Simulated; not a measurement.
# Se on Cu(100), ontop start, 2x2 cell: photoemission fingerprints

What would XPS and UPS show for Se on Cu(100), ontop start, 2x2 cell?

Program: an electronic-structure code. Level of theory: DFT, PBE, plane-wave PAW, scalar-relativistic; PAW set soft_1. Results are calculated unless marked as measured.

### 1. Starting point

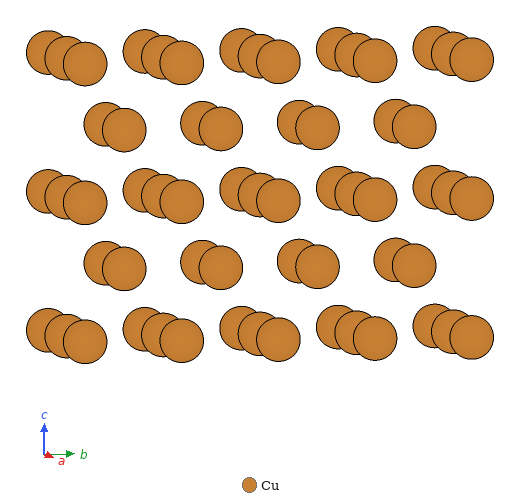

The starting structure, seen from the side, with the c axis up (copper orange). 2×4×1 cells are drawn. Some periodic images of atoms are drawn too.

The cell holds 5 atoms: 5 Cu. Its edges and angles: a = 2.567 Å, b = 2.567 Å, c = 22.260 Å, α = 90.0°, β = 90.0°, γ = 90.0°. It derives from Cu. Vacuum lies along c.

### 2. The clean face

The clean face is the reference for what the added atoms change.

input.yaml

```yaml
crystal:
  lattice:
    - [2.5667976157, 0.0, 0.0]
    - [0.0, 2.5667976157, 0.0]
    - [0.0, 0.0, 22.26]
  atoms:
    - { symbol: Cu, position: [0.0, 0.0, 0.663072776] }
    - { symbol: Cu, position: [0.5, 0.5, 0.581536388] }
    - { symbol: Cu, position: [0.0, 0.0, 0.5] }
    - { symbol: Cu, position: [0.5, 0.5, 0.418463612] }
    - { symbol: Cu, position: [0.0, 0.0, 0.336927224] }
kpoints:
  mp_grid: { grid: [16, 16, 1] }
scf:
  occupations: { method: fermi_dirac, width: 0.05 }
  n_extra_bands: 12
hamiltonian:
  xc: pbe
  pseudopotentials: { kind: paw, paw: { folder: soft_1 } }
output:
  forces: true
  write_potential: true
  volumetric_format: []
  dos:
    projected: true
    de: 0.05
    e_range: [-30, 12]
    method: { smearing: { sigma: 0.1, scheme: gaussian } }
efield:
  axis: 3
  dipole_correction: true
relax:
  f_tol: 0.03
  max_steps: 50
  constraints: [{ sites: [2, 3, 4] }]
```

On the command line:

```
$ dft run input.yaml --threads 8 --pin off --max-ram 40960MiB --backend cuda --events-out ev --progress --plain --runs-dir out
```

Numbers of over 12 decimals in the logs are rounded to 6 here.

What it wrote:

```text
The last accepted step is kept in <dir> (removed where the run ends without a failure and the disk answers)
scf.n_extra_bands = 12 over 48 filled bands (N_el = 95.0): the run solves 60 bands
Engine: dft, aarch64-unknown-linux-gnu
Pseudopotentials: kind: paw
Pseudopotential: Cu, paw, valence charge 19, recommended cutoff 420 eV (normal), soft_1/Cu.paw
Functional definition: PBE
  parameter kappa = 0.804
  parameter beta = 0.066725
  exchange = pbe_x(kappa = kappa, mu = beta*pi^2/3)
  correlation = pbe_c(beta = beta)
[...]
Crystal: 5 atoms, lattice volume = 146.659 Å³
Basis set: ecut = 420 eV, 2903 PW (Γ), exchange–correlation on 36×36×300 points (8 copies of the dense FFT grid, shifted against one another)
Bands: 60, of which v1, the nominal top of the filled ones, is band 48 counted from 1 (47 counted from 0)
Symmetry: 8 space group operations
k-points: 45 of 256
Non-local potential: Cu, projectors of the file, l = 0: 3, l = 1: 2, l = 2: 3, l = 3: 1
PAW form: soft (Blöchl's): semilocal exchange-correlation on the pseudo side does not see the compensation charge
PAW one-centre angular grid: Cu, 590 points (default); XC on 64 Gauss nodes
Initial density: superposition of atomic densities (neutral atoms: chi_scale 0, normalization atom)
Initial wavefunctions: pseudopotential atomic-orbital guess
[...]
Functional: x = pbe(κ = 0.804, μ = 0.219515), c = pbe(β = 0.066725)
SCF iter   1: F=—  HF=-33128.681896 eV  |F-HF|=—  |Δ(HF+E_count)|=         —  Δρ=1.59e-1  dr2=2.25e1  ethr=3.10e-3  p=0.000 e·Å  D=2.62e-13 V/Å  ΔV_dip=-0.00 eV  dr2_dipole=1.43e-7  V_vac-E_F(+/−)=4.34/4.34 eV  ⟨swp⟩=9.0  Hψ=12270  notcnv=0  defer=39
efield: sawtooth ramp at fractional position 0.9500 (placed from the atoms, in the widest stretch of the axis that holds none; the zero of the levels goes with the place), width 0.1000; the density the first Hamiltonian is built on has a dipole p = 0.000 e·Å; the dipole correction subtracts the counter field D = 2.62e-13 V/Å, which shifts the + side's vacuum level by -0.00 eV against the − side's; the planar-averaged density in the ramp window peaks in size at 6.3e-5 e/Å³
preconditioner: auto → LDOS  [metal: Δε(μ)=0.012 eV  Ē_g=8.593 eV  σ=0.050 eV  W_gap=0.06  n_scr=36 (ndim 8)  ℏωp=22.7 eV  f_vac=0.547  D(μ)=2.41/eV (n_scr^D=12)  β→1.0]
SCF iter   2: F=—  HF=-33153.137006 eV  |F-HF|=—  |Δ(HF+E_count)|=    2.45e1  Δρ=3.25e-1  dr2=8.67e1  ethr=3.10e-3  p=-0.000 e·Å  D=-3.02e-5 V/Å  ΔV_dip=0.00 eV  dr2_dipole=2.99e-7  V_vac-E_F(+/−)=2.96/2.96 eV  ⟨swp⟩=4.2  Hψ=9009  notcnv=0  defer=67  recentre
[...]
SCF iter   9: F=-33124.691362 eV  HF=-33124.691361 eV  |F-HF|=1.03e-6  |Δ(HF+E_count)|=   1.57e-5  Δρ=4.21e-5  dr2=2.55e-6  ethr=2.37e-8  p=-0.000 e·Å  D=-4.43e-6 V/Å  ΔV_dip=0.00 eV  dr2_dipole=5.09e-9  V_vac-E_F(+/−)=4.48/4.48 eV  ⟨swp⟩=17.9  Hψ=26626  notcnv=0
SCF 1 converged in 9 iterations: F = -33124.691362 eV  dr2 = 2.55e-6
  greatest PAW one-centre occupation: 1.000 electrons in one spin orbital (limit 2), on the Cu atom at site 4 (counted from 0), in its partial waves of l = 0
relax step   1: F+E_penalty+E_count = -33124.69136210 eV  Δ(F+E_penalty+E_count) = +0.000e0 eV  max|allowed force component| = 2.282e-1 eV/Å  Δτ_max = 0.0000 Å  (9 SCF iters, dr2 threshold 2.25e-5 eV, accepted)
[...]
iter 1 solved again at ethr=2.49e-6 eV; its pass at ethr=3.10e-3 eV (dr2=2.36e-3 eV) is discarded
SCF iter   1: F=—  HF=-33124.696346 eV  |F-HF|=—  |Δ(HF+E_count)|=         —  Δρ=1.66e-3  dr2=2.15e-3  ethr=2.49e-6  p=-0.000 e·Å  D=-4.42e-6 V/Å  ΔV_dip=0.00 eV  dr2_dipole=8.45e-5  V_vac-E_F(+/−)=4.48/4.48 eV  ⟨swp⟩=2.3  Hψ=8504  notcnv=0  defer=224
efield: sawtooth ramp at fractional position 0.9500 (handed on by an earlier solve), width 0.1000; the density the first Hamiltonian is built on has a dipole p = -0.000 e·Å; the dipole correction subtracts the counter field D = -4.42e-6 V/Å, which shifts the + side's vacuum level by +0.00 eV against the − side's; the planar-averaged density in the ramp window peaks in size at 7.1e-5 e/Å³
preconditioner: auto → LDOS  [metal: Δε(μ)=0.027 eV  Ē_g=9.345 eV  σ=0.050 eV  W_gap=0.13  n_scr=36 (ndim 8)  ℏωp=22.7 eV  f_vac=0.548  D(μ)=1.90/eV (n_scr^D=10)  β→1.0]
[...]
SCF 2 converged in 6 iterations: F = -33124.695852 eV  dr2 = 3.28e-7
relax step   2: F+E_penalty+E_count = -33124.69585192 eV  Δ(F+E_penalty+E_count) = -4.490e-3 eV  max|allowed force component| = 1.511e-1 eV/Å  Δτ_max = 0.0237 Å  (6 SCF iters, dr2 threshold 3.25e-6 eV, accepted)
[...]
SCF 3 converged in 6 iterations: F = -33124.698780 eV  dr2 = 6.08e-7
relax step   3: F+E_penalty+E_count = -33124.69878034 eV  Δ(F+E_penalty+E_count) = -2.928e-3 eV  max|allowed force component| = 1.080e-2 eV/Å  Δτ_max = 0.0372 Å  (6 SCF iters, dr2 threshold 1.43e-6 eV, accepted)
[...]
SCF 4 converged in 4 iterations: F = -33124.698781 eV  dr2 = 7.54e-8
relax step   4: F+E_penalty+E_count = -33124.69878061 eV  Δ(F+E_penalty+E_count) = -2.702e-7 eV  max|allowed force component| = 1.060e-2 eV/Å  Δτ_max = 0.0000 Å  (4 SCF iters, accepted)
[...]
SCF converged after 4 iterations
Free energy (F): -33124.698781 eV
Harris-Foulkes:  -33124.698781 eV  (|F-HF|=2.21e-8)
Internal energy: -33124.684043 eV  (E = F + TS)
E sigma→0 (E₀):  -33124.691412 eV
Entropy (-TS):   -0.014738 eV (-2.948 meV/atom)
Fermi energy:    3.971468 eV
Dipole field:    D = 0.000716 V/Å  (p = 0.000580 e·Å, saw-weighted, corrected)
Work function:   Φ+ = 4.4511 eV   Φ− = 4.4671 eV
Levels:          The Fermi level and band energies are counted from a zero that moves with the ramp; work functions are not
--- Per-component energies (eV) ---
  E_band       = -2994.693499
  E_kinetic    = 1305.838874
  E_local      = -188788.474449  (includes V_loc(G=0)·N_el)
  E_nonlocal   = 4460.022263
  E_hartree    = 92095.544853
  E_xc         = -341.398867
  E_vxc        = -440.527965  (∫ρ·V_xc dr)
  E_paw        = -9083.368646  (= ΣΔE_a)
  E_vpaw       = -3722.617767  (= ΣTr[D̂ρ^β])
  E_aug_tail   = 0.004833  (compensation charges beyond the density's cutoff)
  E_efield     = 0.000000  (sawtooth field / dipole correction)
  E_vefield    = 0.000769  (∫n·V_field dr)
  E_ewald      = 67227.147096
  E_smearing   = -0.014738  (= −TS)
  E_closure    = -0.000000  (closes the sum)
  Σ components = -33124.698781   (vs F -33124.698781, Δ=0.00e0)
--- Forces (eV/Å), atoms counted from 1 ---
  atom   1  Cu    -0.00000000     0.00000000     0.00898447
  atom   2  Cu     0.00000000     0.00000000    -0.01059798
  atom   3  Cu     0.00000000     0.00000000    -0.00026171
  atom   4  Cu     0.00000000     0.00000000    -0.22874281
  atom   5  Cu    -0.00000000     0.00000000     0.23070277
  max |Σ_I F_I| component: 8.47e-5 eV/Å
--- Band table (eV; the first three rows and the last of 45) ---
  k-point 0: bands = [... 44 lower, 2.3570, 2.4968, 2.5240, 2.5240, 2.5248, 3.8881, 5.1793, 8.1372, ... 8 higher]
  k-point 1: bands = [... 44 lower, 2.3988, 2.4563, 2.4809, 2.4958, 2.5470, 4.0600, 5.3773, 8.2247, ... 8 higher]
  k-point 2: bands = [... 44 lower, 2.3959, 2.4310, 2.4560, 2.5486, 2.7563, 4.4850, 5.8926, 8.4866, ... 8 higher]
  k-point 44: bands = [... 44 lower, 2.8981, 6.1131, 6.1131, 7.7709, 7.7709, 9.9859, 9.9859, 11.1352, ... 8 higher]
--- Relaxed structure (4 steps of the walk, 4 accepted, 0 SCFs on fresh bases) ---
  F+E_penalty+E_count = -33124.69878061 eV   max|allowed force component| = 1.060e-2 eV/Å
  atoms:
    - { symbol: Cu, position: [0, 0.0, 0.660337] }
    - { symbol: Cu, position: [0.500000, 0.500000, 0.581735] }
    - { symbol: Cu, position: [0.0, 0.0, 0.500000] }
    - { symbol: Cu, position: [0.500000, 0.500000, 0.418464] }
    - { symbol: Cu, position: [0.0, 0.0, 0.336927224] }
```

The job ended after 3.1 s (1 × NVIDIA GB200 with 8 threads of Arm Neoverse V2, shared host; peak memory 1.2 GiB; 5.3 s of CPU time).

The steps of the relaxation:

```csv
step,energy less that of the first step (eV),largest force component (eV/Å)
1,0.0000,0.2282
2,-0.0045,0.1511
3,-0.0074,0.0108
4,-0.0074,0.0106
```

The run keeps the 8 symmetry operations that it works with, so distortions that break them were not tested.

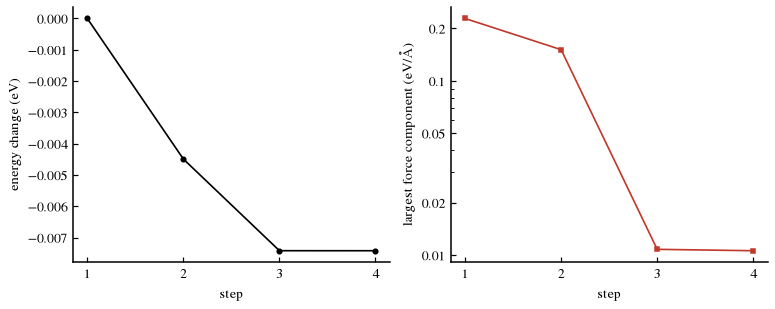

Energy and largest force along the relaxation.

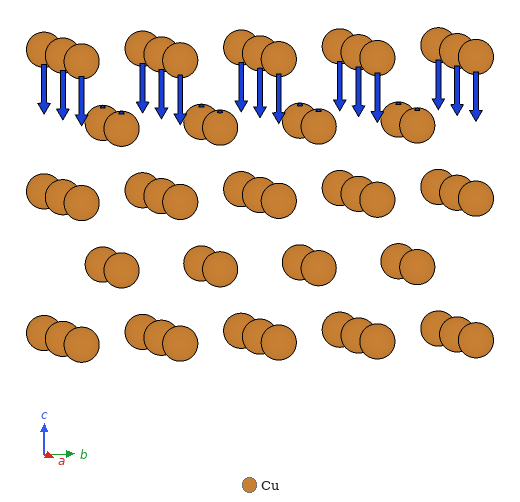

Displacements in the relaxation, exaggerated; the longest in the cell stands for 0.06 Å. 2×4×1 cells are drawn. Some periodic images of atoms are drawn too.

The atoms that moved most (Å):

```csv
atom,dx,dy,dz,length
Cu1,0.000,0.000,-0.061,0.061
```

The relaxed structure:

```xyz
5
Lattice="2.5668 0.0000 0.0000 0.0000 2.5668 0.0000 0.0000 0.0000 22.2600" Properties=species:S:1:pos:R:3
Cu    0.0000    0.0000   14.6991
Cu    1.2834    1.2834   12.9494
Cu    0.0000    0.0000   11.1300
Cu    1.2834    1.2834    9.3150
Cu    0.0000    0.0000    7.5000
```

Numbers from this step:

| Item | Value |
| --- | --- |
| free energy | -33124.6988 eV |
| energy at zero smearing | -33124.6914 eV |
| smearing term TS | 0.01474 eV |
| Fermi energy | 3.971 eV |
| symmetry operations | 8 |
| zero of energy | Fermi level |
| share of occupied states in no projected shell | 0.0135 of the occupied states in the window |
| DOS at the Fermi level | 1.81 states/eV/cell |
| work function, upper face | 4.451 eV |
| work function, lower face | 4.468 eV |

This run's widths, added to any smearing of the DOS itself: Gaussian 0.35 eV, Lorentzian 0.05 eV plus 0.08 an eV of depth. Table of intensity by binding energy, zero at the Fermi level; values in % of the maximum within 13 eV:

```csv
binding energy (eV),21.2 eV,150 eV,250 eV,1486.7 eV,5950 eV
-1,0.823,0.803,0.811,0.851,1.23
0,3.47,3.08,3.14,4.23,17.5
1,16.2,15.8,15.8,17.4,37.7
2,94.6,94.5,94.5,94.6,93.8
3,68.4,65.9,67.4,69.9,72.6
4,40.0,37.8,39.1,41.9,55.8
5,10.7,9.73,10.1,12.7,41.0
6,2.85,2.42,2.52,4.35,27.5
7,1.28,1.01,1.06,2.34,19.0
8,0.703,0.544,0.569,1.38,12.0
9,0.396,0.328,0.341,0.677,5.03
10,0.242,0.221,0.227,0.313,1.37
```

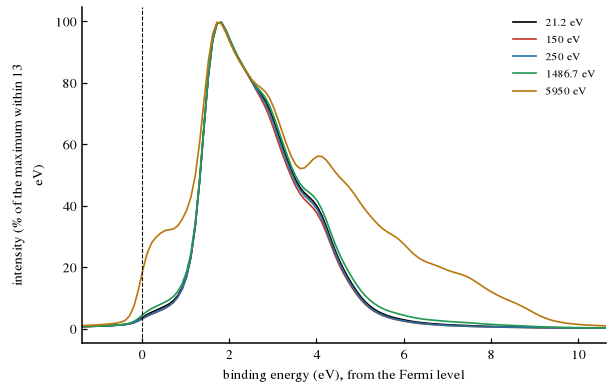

Intensity, plotted against binding energy.

Maxima picked by a test of local sharpness, so broad peaks and shoulders can be missing; peaks within 0.45 eV of a curve's cut are left out. Valence peaks, by row:

```csv
photon energy (eV),binding energy (eV),height (% of the maximum within 13 eV),main shell,its share (%)
21.2,1.8,100,Cu 3d,99.6
150,1.8,100,Cu 3d,99.9
250,1.8,100,Cu 3d,99.89
1487,1.75,100,Cu 3d,98.76
5950,4.05,56.22,Cu 3d,59.53
5950,1.75,100,Cu 3d,84.19
```

The planar mean, electrostatic potential oscillates, so the rows of the table below give means over windows of 1.78 Å about each position, cut where the curve ends. Its maxima inside the range that stand out by 2 % of the span (Å: eV): 8.5: -1.90, 10.2: -1.83, 12.0: -1.80, 13.8: -2.59. Its minima: 7.6: -16.2, 9.3: -16.7, 11.1: -16.6, 12.9: -16.7, 14.7: -16.5.

From the Fermi level. The planar mean, electrostatic potential by z; means over each step:

```csv
z (Å),"planar mean, electrostatic potential (eV)"
0.89,4.46
2.67,4.47
4.45,4.44
6.23,1.02
8.01,-9.33
9.79,-9.54
11.57,-9.50
13.35,-9.97
15.13,-7.53
16.91,4.19
18.69,4.45
20.47,4.45
```

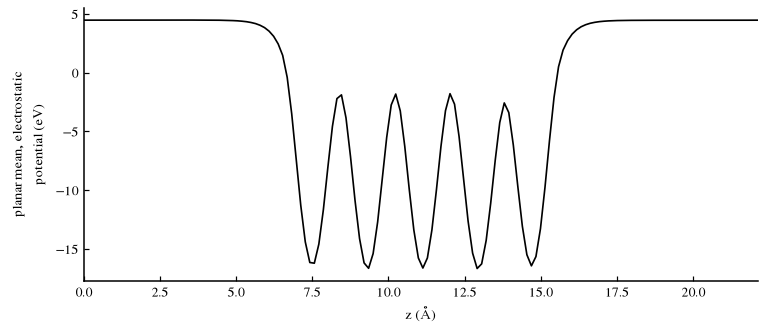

Planar mean, electrostatic potential against z.

Recipe: projected DOS times atomic cross section and asymmetry factor (linear light, 0° from the polarisation), occupied states only, Fermi edge at 300 K, a Lorentzian width of 0.05 eV growing by 0.08 eV per eV of binding energy, and a resolution of 0.35 eV. Each atom is damped by exp[−depth/(λ cos θ)], θ = 60° from the normal, λ from the universal curve. Curves are cut 10 eV under the photon energy, above any shell that the free atom's threshold puts out of reach, or at the lower edge of the window: 10.7 eV at 21.2 eV, 10.7 eV at 150 eV, 10.7 eV at 250 eV, 10.7 eV at 1486.7 eV and 10.7 eV at 5950 eV. Matrix elements of the solid and inelastic losses aren't modelled, nor non-dipole terms, which matter above 3 keV.

How the area divides among the shells (%):

```csv
shell,21.2 eV,150 eV,250 eV,1486.7 eV,5950 eV
Cu 4s,1.3,0.4,0.5,5.4,46.5
Cu 3d,98.3,99.6,99.5,94.5,53.1
```

At the Fermi level the DOS is 1.81 states/eV a cell.

(Continued in part 2 of 4.)

[Logs are printed without paths, hosts, clocks, repeated set-up lines and the standing remarks that a program may print on its own settings, such as how far it seeks lower states.]

[Hosts, paths, dates, database ids (printed as entryN), source tags and the programs' standing remarks are cut or masked in the printed files.]

[Maps of the electrostatic potential energy from the program leave out the sawtooth potential of an applied field or a dipole correction, so their vacuum need not be flat; work functions include it.]
